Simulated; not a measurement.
AlH3BrF: molecular dynamics (part 1 of 3)

AlH3BrF, computed with RKS PBE-D4/def2-SVP.

It belongs to a series of runs on one base structure; here: dynamics from the highest image of the converged band. Figures and captions count atoms from 1; the log counts them from 0 in places.

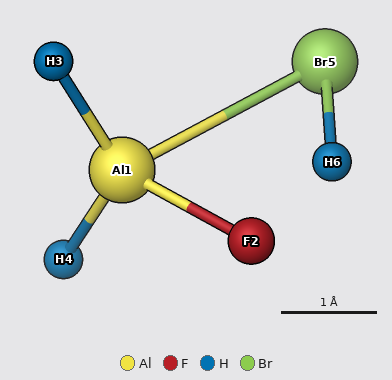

Figure 1. The structure as given in the input (ball-and-stick view, seen at a tilt; atoms are numbered from 1 in the order of the input). Sticks mark near contacts. Bond lengths as drawn: Al–Br 2.66 Å, Al–F 1.78 Å, Al–H 1.59 Å and Br–H 1.55 Å.

## Input
```yaml
crystal:
  periodic: [false, false, false]
  atoms:
    - { symbol: Al, position_ang: [0.00958, -0.116262, 0.015634] }
    - { symbol: F, position_ang: [0.012985, 0.11016, 1.780822] }
    - { symbol: H, position_ang: [1.428457, 0.142252, -0.649737] }
    - { symbol: H, position_ang: [-1.429502, 0.058254, -0.633495] }
    - { symbol: Br, position_ang: [0.08798, -2.605253, 0.953539] }
    - { symbol: H, position_ang: [0.056201, -1.34655, 1.852138] }
basis:
  gaussian: { orbitals: def2-SVP }
hamiltonian:
  xc: pbe
  dispersion: d4
md:
  timestep: 0.5
  n_steps: 200
  ensemble: nve
  temperature: 100.0
  initial_velocities: maxwell_boltzmann
  seed: 5409
```

Run on 1 thread of AMD EPYC (Zen 5), 24 GiB of memory available, shared host.

Launch command:
```bash
dft run input.yaml --threads 1 --pin off --max-ram 2048MiB --backend cpu --events-out ev --progress --plain --runs-dir out
```

## What the program printed
```
Engine: dft, x86_64-unknown-linux-gnu
Functional definition: PBE
  parameter kappa = 0.804
  parameter beta = 0.06672455060314922
  exchange = pbe_x(kappa = kappa, mu = beta*pi^2/3)
  correlation = pbe_c(beta = beta)
860 factors; their error is unknown
mean field evaluation 1: about -79378.7848 eV, gradient 3.4e1 eV
mean field evaluation 2: about -79370.4394 eV, gradient 8.1e1 eV
mean field evaluation 4: about -79380.9720 eV, gradient 1.4e0 eV
mean field evaluation 8: about -79380.9778 eV, gradient 2.4e-2 eV
mean field evaluation 16: about -79380.8999 eV, gradient 5.3e-5 eV
mean field -79380.89993924 eV, -2917.1942664605 hartree, gradient 5.3e-5 eV, S^2 0.000000; 0 other end points of the search recorded, 0 dependent functions left out
the calculation of the forces begins
reference -79380.89997591 eV, -2917.1942678083 hartree; 30, 30 occupied and 49, 49 virtual orbitals, 860 factors
md step     0: t =     0.00 fs  T =   100.0 K  F+E_penalty+E_count = -79380.99941346 eV  E_kin = 0.051704 eV  conserved = -79380.94770946 eV  (24 SCF iters)
these checks for a lower state are left out or cut short: starts, cluster_reference, orbital_swaps, neighbouring_geometries, increment
860 factors; their error is unknown
mean field -79380.89925461 eV, -2917.1942413010 hartree, gradient 1.5e-5 eV, S^2 0.000000; 0 other end points of the search recorded, 0 dependent functions left out
the calculation of the forces begins
reference -79380.89929129 eV, -2917.1942426489 hartree; 30, 30 occupied and 49, 49 virtual orbitals, 860 factors
md step     1: t =     0.50 fs  T =    98.8 K  F+E_penalty+E_count = -79380.99878336 eV  E_kin = 0.051075 eV  conserved = -79380.94770882 eV  (28 SCF iters)
[... from here on the SCF iterations and repeated set-up lines of each step are left out, up to the last step ...]
md step     2: t =     1.00 fs  T =    95.8 K  F+E_penalty+E_count = -79380.99721055 eV  E_kin = 0.049509 eV  conserved = -79380.94770186 eV  (28 SCF iters)
md step     3: t =     1.50 fs  T =    91.1 K  F+E_penalty+E_count = -79380.99481685 eV  E_kin = 0.047128 eV  conserved = -79380.94768890 eV  (28 SCF iters)
md step     4: t =     2.00 fs  T =    85.4 K  F+E_penalty+E_count = -79380.99181759 eV  E_kin = 0.044146 eV  conserved = -79380.94767112 eV  (28 SCF iters)
md step     5: t =     2.50 fs  T =    79.0 K  F+E_penalty+E_count = -79380.98850194 eV  E_kin = 0.040851 eV  conserved = -79380.94765052 eV  (28 SCF iters)
md step     6: t =     3.00 fs  T =    72.7 K  F+E_penalty+E_count = -79380.98520023 eV  E_kin = 0.037570 eV  conserved = -79380.94762998 eV  (28 SCF iters)
md step     7: t =     3.50 fs  T =    67.0 K  F+E_penalty+E_count = -79380.98224035 eV  E_kin = 0.034628 eV  conserved = -79380.94761239 eV  (28 SCF iters)
md step     8: t =     4.00 fs  T =    62.5 K  F+E_penalty+E_count = -79380.97990138 eV  E_kin = 0.032301 eV  conserved = -79380.94760055 eV  (28 SCF iters)
md step     9: t =     4.50 fs  T =    59.5 K  F+E_penalty+E_count = -79380.97837065 eV  E_kin = 0.030774 eV  conserved = -79380.94759637 eV  (22 SCF iters)
md step    10: t =     5.00 fs  T =    58.2 K  F+E_penalty+E_count = -79380.97771388 eV  E_kin = 0.030113 eV  conserved = -79380.94760057 eV  (22 SCF iters)
md step    11: t =     5.50 fs  T =    58.5 K  F+E_penalty+E_count = -79380.97786422 eV  E_kin = 0.030252 eV  conserved = -79380.94761252 eV  (22 SCF iters)
md step    12: t =     6.00 fs  T =    60.0 K  F+E_penalty+E_count = -79380.97863316 eV  E_kin = 0.031003 eV  conserved = -79380.94763018 eV  (22 SCF iters)
md step    13: t =     6.50 fs  T =    62.1 K  F+E_penalty+E_count = -79380.97974184 eV  E_kin = 0.032091 eV  conserved = -79380.94765076 eV  (28 SCF iters)
md step    14: t =     7.00 fs  T =    64.2 K  F+E_penalty+E_count = -79380.98086594 eV  E_kin = 0.033195 eV  conserved = -79380.94767082 eV  (28 SCF iters)
md step    15: t =     7.50 fs  T =    65.8 K  F+E_penalty+E_count = -79380.98168704 eV  E_kin = 0.033999 eV  conserved = -79380.94768760 eV  (28 SCF iters)
md step    16: t =     8.00 fs  T =    66.2 K  F+E_penalty+E_count = -79380.98193873 eV  E_kin = 0.034240 eV  conserved = -79380.94769854 eV  (28 SCF iters)
md step    17: t =     8.50 fs  T =    65.3 K  F+E_penalty+E_count = -79380.98144359 eV  E_kin = 0.033741 eV  conserved = -79380.94770257 eV  (28 SCF iters)
md step    18: t =     9.00 fs  T =    62.7 K  F+E_penalty+E_count = -79380.98013279 eV  E_kin = 0.032433 eV  conserved = -79380.94769948 eV  (25 SCF iters)
md step    19: t =     9.50 fs  T =    58.7 K  F+E_penalty+E_count = -79380.97805010 eV  E_kin = 0.030360 eV  conserved = -79380.94769005 eV  (28 SCF iters)
md step    20: t =    10.00 fs  T =    53.5 K  F+E_penalty+E_count = -79380.97534057 eV  E_kin = 0.027665 eV  conserved = -79380.94767568 eV  (28 SCF iters)
md step    21: t =    10.50 fs  T =    47.5 K  F+E_penalty+E_count = -79380.97222812 eV  E_kin = 0.024570 eV  conserved = -79380.94765830 eV  (28 SCF iters)
md step    22: t =    11.00 fs  T =    41.3 K  F+E_penalty+E_count = -79380.96898583 eV  E_kin = 0.021346 eV  conserved = -79380.94763990 eV  (28 SCF iters)
md step    23: t =    11.50 fs  T =    35.4 K  F+E_penalty+E_count = -79380.96590402 eV  E_kin = 0.018281 eV  conserved = -79380.94762270 eV  (21 SCF iters)
md step    24: t =    12.00 fs  T =    30.3 K  F+E_penalty+E_count = -79380.96325798 eV  E_kin = 0.015650 eV  conserved = -79380.94760799 eV  (22 SCF iters)
md step    25: t =    12.50 fs  T =    26.5 K  F+E_penalty+E_count = -79380.96128159 eV  E_kin = 0.013684 eV  conserved = -79380.94759733 eV  (21 SCF iters)
md step    26: t =    13.00 fs  T =    24.3 K  F+E_penalty+E_count = -79380.96014432 eV  E_kin = 0.012553 eV  conserved = -79380.94759169 eV  (18 SCF iters)
md step    27: t =    13.50 fs  T =    23.9 K  F+E_penalty+E_count = -79380.95993609 eV  E_kin = 0.012345 eV  conserved = -79380.94759155 eV  (21 SCF iters)
md step    28: t =    14.00 fs  T =    25.3 K  F+E_penalty+E_count = -79380.96065915 eV  E_kin = 0.013062 eV  conserved = -79380.94759694 eV  (22 SCF iters)
md step    29: t =    14.50 fs  T =    28.3 K  F+E_penalty+E_count = -79380.96222767 eV  E_kin = 0.014620 eV  conserved = -79380.94760743 eV  (22 SCF iters)
md step    30: t =    15.00 fs  T =    32.6 K  F+E_penalty+E_count = -79380.96447477 eV  E_kin = 0.016853 eV  conserved = -79380.94762218 eV  (22 SCF iters)
md step    31: t =    15.50 fs  T =    37.8 K  F+E_penalty+E_count = -79380.96716662 eV  E_kin = 0.019527 eV  conserved = -79380.94763966 eV  (28 SCF iters)
md step    32: t =    16.00 fs  T =    43.3 K  F+E_penalty+E_count = -79380.97002436 eV  E_kin = 0.022366 eV  conserved = -79380.94765868 eV  (28 SCF iters)
md step    33: t =    16.50 fs  T =    48.5 K  F+E_penalty+E_count = -79380.97274946 eV  E_kin = 0.025072 eV  conserved = -79380.94767707 eV  (28 SCF iters)
md step    34: t =    17.00 fs  T =    52.9 K  F+E_penalty+E_count = -79380.97505543 eV  E_kin = 0.027363 eV  conserved = -79380.94769282 eV  (28 SCF iters)
md step    35: t =    17.50 fs  T =    56.1 K  F+E_penalty+E_count = -79380.97670017 eV  E_kin = 0.028996 eV  conserved = -79380.94770392 eV  (28 SCF iters)
md step    36: t =    18.00 fs  T =    57.7 K  F+E_penalty+E_count = -79380.97751722 eV  E_kin = 0.029809 eV  conserved = -79380.94770871 eV  (28 SCF iters)
md step    37: t =    18.50 fs  T =    57.5 K  F+E_penalty+E_count = -79380.97744168 eV  E_kin = 0.029736 eV  conserved = -79380.94770610 eV  (28 SCF iters)
md step    38: t =    19.00 fs  T =    55.8 K  F+E_penalty+E_count = -79380.97652642 eV  E_kin = 0.028830 eV  conserved = -79380.94769595 eV  (25 SCF iters)
md step    39: t =    19.50 fs  T =    52.7 K  F+E_penalty+E_count = -79380.97494374 eV  E_kin = 0.027265 eV  conserved = -79380.94767904 eV  (28 SCF iters)
md step    40: t =    20.00 fs  T =    49.0 K  F+E_penalty+E_count = -79380.97297016 eV  E_kin = 0.025313 eV  conserved = -79380.94765744 eV  (28 SCF iters)
md step    41: t =    20.50 fs  T =    45.1 K  F+E_penalty+E_count = -79380.97095278 eV  E_kin = 0.023318 eV  conserved = -79380.94763442 eV  (28 SCF iters)
md step    42: t =    21.00 fs  T =    41.9 K  F+E_penalty+E_count = -79380.96925961 eV  E_kin = 0.021646 eV  conserved = -79380.94761376 eV  (28 SCF iters)
md step    43: t =    21.50 fs  T =    39.9 K  F+E_penalty+E_count = -79380.96822101 eV  E_kin = 0.020622 eV  conserved = -79380.94759881 eV  (21 SCF iters)
md step    44: t =    22.00 fs  T =    39.6 K  F+E_penalty+E_count = -79380.96807379 eV  E_kin = 0.020481 eV  conserved = -79380.94759256 eV  (21 SCF iters)
md step    45: t =    22.50 fs  T =    41.2 K  F+E_penalty+E_count = -79380.96891659 eV  E_kin = 0.021320 eV  conserved = -79380.94759633 eV  (21 SCF iters)
md step    46: t =    23.00 fs  T =    44.6 K  F+E_penalty+E_count = -79380.97068959 eV  E_kin = 0.023080 eV  conserved = -79380.94760965 eV  (21 SCF iters)
md step    47: t =    23.50 fs  T =    49.4 K  F+E_penalty+E_count = -79380.97318230 eV  E_kin = 0.025552 eV  conserved = -79380.94763031 eV  (21 SCF iters)
md step    48: t =    24.00 fs  T =    55.0 K  F+E_penalty+E_count = -79380.97606865 eV  E_kin = 0.028414 eV  conserved = -79380.94765463 eV  (28 SCF iters)
md step    49: t =    24.50 fs  T =    60.5 K  F+E_penalty+E_count = -79380.97896242 eV  E_kin = 0.031284 eV  conserved = -79380.94767865 eV  (28 SCF iters)
md step    50: t =    25.00 fs  T =    65.3 K  F+E_penalty+E_count = -79380.98147987 eV  E_kin = 0.033781 eV  conserved = -79380.94769849 eV  (28 SCF iters)
md step    51: t =    25.50 fs  T =    68.8 K  F+E_penalty+E_count = -79380.98329887 eV  E_kin = 0.035587 eV  conserved = -79380.94771174 eV  (28 SCF iters)
md step    52: t =    26.00 fs  T =    70.6 K  F+E_penalty+E_count = -79380.98420166 eV  E_kin = 0.036485 eV  conserved = -79380.94771680 eV  (28 SCF iters)
md step    53: t =    26.50 fs  T =    70.4 K  F+E_penalty+E_count = -79380.98409883 eV  E_kin = 0.036385 eV  conserved = -79380.94771356 eV  (28 SCF iters)
md step    54: t =    27.00 fs  T =    68.3 K  F+E_penalty+E_count = -79380.98303171 eV  E_kin = 0.035329 eV  conserved = -79380.94770317 eV  (28 SCF iters)
md step    55: t =    27.50 fs  T =    64.7 K  F+E_penalty+E_count = -79380.98115640 eV  E_kin = 0.033469 eV  conserved = -79380.94768743 eV  (28 SCF iters)
md step    56: t =    28.00 fs  T =    60.0 K  F+E_penalty+E_count = -79380.97871567 eV  E_kin = 0.031047 eV  conserved = -79380.94766858 eV  (28 SCF iters)
md step    57: t =    28.50 fs  T =    54.8 K  F+E_penalty+E_count = -79380.97600385 eV  E_kin = 0.028355 eV  conserved = -79380.94764892 eV  (28 SCF iters)
md step    58: t =    29.00 fs  T =    49.7 K  F+E_penalty+E_count = -79380.97333030 eV  E_kin = 0.025700 eV  conserved = -79380.94763056 eV  (25 SCF iters)
md step    59: t =    29.50 fs  T =    45.2 K  F+E_penalty+E_count = -79380.97098561 eV  E_kin = 0.023370 eV  conserved = -79380.94761524 eV  (29 SCF iters)
md step    60: t =    30.00 fs  T =    41.8 K  F+E_penalty+E_count = -79380.96921331 eV  E_kin = 0.021609 eV  conserved = -79380.94760451 eV  (21 SCF iters)
md step    61: t =    30.50 fs  T =    39.8 K  F+E_penalty+E_count = -79380.96818753 eV  E_kin = 0.020589 eV  conserved = -79380.94759876 eV  (21 SCF iters)
md step    62: t =    31.00 fs  T =    39.5 K  F+E_penalty+E_count = -79380.96800039 eV  E_kin = 0.020402 eV  conserved = -79380.94759858 eV  (21 SCF iters)
md step    63: t =    31.50 fs  T =    40.7 K  F+E_penalty+E_count = -79380.96865496 eV  E_kin = 0.021051 eV  conserved = -79380.94760388 eV  (22 SCF iters)
md step    64: t =    32.00 fs  T =    43.4 K  F+E_penalty+E_count = -79380.97006689 eV  E_kin = 0.022453 eV  conserved = -79380.94761413 eV  (22 SCF iters)
md step    65: t =    32.50 fs  T =    47.3 K  F+E_penalty+E_count = -79380.97207265 eV  E_kin = 0.024444 eV  conserved = -79380.94762817 eV  (22 SCF iters)
md step    66: t =    33.00 fs  T =    51.8 K  F+E_penalty+E_count = -79380.97444567 eV  E_kin = 0.026800 eV  conserved = -79380.94764519 eV  (28 SCF iters)
md step    67: t =    33.50 fs  T =    56.6 K  F+E_penalty+E_count = -79380.97691602 eV  E_kin = 0.029253 eV  conserved = -79380.94766334 eV  (28 SCF iters)
md step    68: t =    34.00 fs  T =    61.0 K  F+E_penalty+E_count = -79380.97919762 eV  E_kin = 0.031517 eV  conserved = -79380.94768077 eV  (28 SCF iters)
md step    69: t =    34.50 fs  T =    64.4 K  F+E_penalty+E_count = -79380.98101791 eV  E_kin = 0.033322 eV  conserved = -79380.94769569 eV  (28 SCF iters)
md step    70: t =    35.00 fs  T =    66.6 K  F+E_penalty+E_count = -79380.98214865 eV  E_kin = 0.034443 eV  conserved = -79380.94770587 eV  (28 SCF iters)
md step    71: t =    35.50 fs  T =    67.2 K  F+E_penalty+E_count = -79380.98243706 eV  E_kin = 0.034727 eV  conserved = -79380.94770983 eV  (28 SCF iters)
md step    72: t =    36.00 fs  T =    66.0 K  F+E_penalty+E_count = -79380.98183049 eV  E_kin = 0.034124 eV  conserved = -79380.94770655 eV  (28 SCF iters)
md step    73: t =    36.50 fs  T =    63.2 K  F+E_penalty+E_count = -79380.98039265 eV  E_kin = 0.032697 eV  conserved = -79380.94769595 eV  (28 SCF iters)
md step    74: t =    37.00 fs  T =    59.2 K  F+E_penalty+E_count = -79380.97830533 eV  E_kin = 0.030627 eV  conserved = -79380.94767844 eV  (28 SCF iters)
md step    75: t =    37.50 fs  T =    54.5 K  F+E_penalty+E_count = -79380.97585476 eV  E_kin = 0.028199 eV  conserved = -79380.94765624 eV  (28 SCF iters)
md step    76: t =    38.00 fs  T =    49.8 K  F+E_penalty+E_count = -79380.97339763 eV  E_kin = 0.025765 eV  conserved = -79380.94763266 eV  (28 SCF iters)
md step    77: t =    38.50 fs  T =    45.8 K  F+E_penalty+E_count = -79380.97131079 eV  E_kin = 0.023699 eV  conserved = -79380.94761144 eV  (28 SCF iters)
md step    78: t =    39.00 fs  T =    43.2 K  F+E_penalty+E_count = -79380.96993159 eV  E_kin = 0.022335 eV  conserved = -79380.94759638 eV  (25 SCF iters)
md step    79: t =    39.50 fs  T =    42.4 K  F+E_penalty+E_count = -79380.96949844 eV  E_kin = 0.021908 eV  conserved = -79380.94759048 eV  (22 SCF iters)
md step    80: t =    40.00 fs  T =    43.5 K  F+E_penalty+E_count = -79380.97010439 eV  E_kin = 0.022509 eV  conserved = -79380.94759516 eV  (21 SCF iters)
md step    81: t =    40.50 fs  T =    46.5 K  F+E_penalty+E_count = -79380.97167547 eV  E_kin = 0.024066 eV  conserved = -79380.94760997 eV  (22 SCF iters)
md step    82: t =    41.00 fs  T =    51.0 K  F+E_penalty+E_count = -79380.97397935 eV  E_kin = 0.026347 eV  conserved = -79380.94763221 eV  (21 SCF iters)
md step    83: t =    41.50 fs  T =    56.1 K  F+E_penalty+E_count = -79380.97666490 eV  E_kin = 0.029007 eV  conserved = -79380.94765805 eV  (21 SCF iters)
md step    84: t =    42.00 fs  T =    61.2 K  F+E_penalty+E_count = -79380.97932258 eV  E_kin = 0.031640 eV  conserved = -79380.94768307 eV  (28 SCF iters)
md step    85: t =    42.50 fs  T =    65.5 K  F+E_penalty+E_count = -79380.98155358 eV  E_kin = 0.033850 eV  conserved = -79380.94770328 eV  (28 SCF iters)
md step    86: t =    43.00 fs  T =    68.3 K  F+E_penalty+E_count = -79380.98303287 eV  E_kin = 0.035317 eV  conserved = -79380.94771577 eV  (28 SCF iters)
md step    87: t =    43.50 fs  T =    69.3 K  F+E_penalty+E_count = -79380.98355518 eV  E_kin = 0.035836 eV  conserved = -79380.94771918 eV  (28 SCF iters)
md step    88: t =    44.00 fs  T =    68.4 K  F+E_penalty+E_count = -79380.98305749 eV  E_kin = 0.035344 eV  conserved = -79380.94771367 eV  (28 SCF iters)
md step    89: t =    44.50 fs  T =    65.6 K  F+E_penalty+E_count = -79380.98161790 eV  E_kin = 0.033917 eV  conserved = -79380.94770062 eV  (28 SCF iters)
md step    90: t =    45.00 fs  T =    61.4 K  F+E_penalty+E_count = -79380.97943465 eV  E_kin = 0.031752 eV  conserved = -79380.94768230 eV  (28 SCF iters)
```

The PBE-D4/def2-SVP dynamics run behind this (6 atoms in its input) took 2.3 min (wall time) on one thread of AMD EPYC 9B45 (Zen 5). The machine was shared, so the time is rough. The program was a development build.
